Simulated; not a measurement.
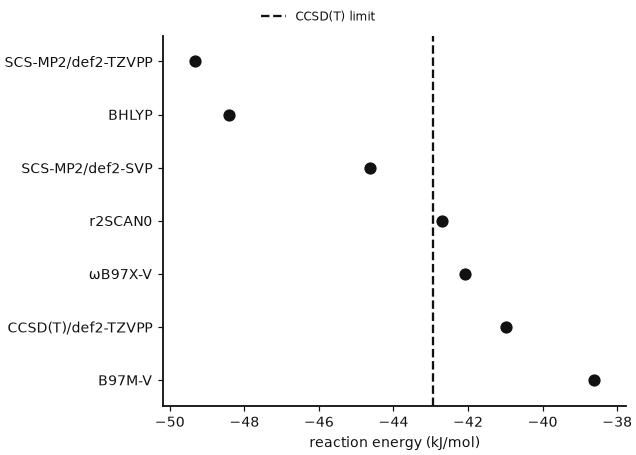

Electronic reaction energy of GeSi₃H₁₀ ([SiH3][SiH2][SiH2][GeH3]) + CH₃FS (FCS) → CH₅FSSi (FCS[SiH3]) + GeSi₂H₈ ([SiH3][SiH2][GeH3]) (SMILES in brackets) at several levels (functionals in def2-TZVPP unless a basis is named), isolated molecules at PBE0-D4 triple-zeta geometries, minima by their frequencies, no zero-point or thermal terms. The line is frozen-core CCSD(T) at the basis limit (MP2 extrapolated from triple and quadruple zeta, plus CCSD(T) less MP2 in a smaller set). No dispersion term is added to BHLYP and r2SCAN0. The distance of SCS-MP2/def2-TZVPP, SCS-MP2/def2-SVP and CCSD(T)/def2-TZVPP to the limit includes basis error.

Question: What do zero-point energy and temperature add?

Answer: Zero-point change 0.5 kJ/mol; at 298.15 K and 1 bar the CCSD(T) limit plus thermal terms gives an enthalpy of reaction of −43.1 and a free energy of −42.1 kJ/mol (harmonic PBE0-D4 modes, ideal gas).

Question: What range do the values span, the line included?

Answer: From −49.3 kJ/mol (SCS-MP2/def2-TZVPP) to −38.6 kJ/mol (B97M-V).

Known limits of this run: no scalar relativity up to krypton; outer-core shells are correlated without core-valence functions, which makes the correlated values less sure; one conformer of each flexible molecule.
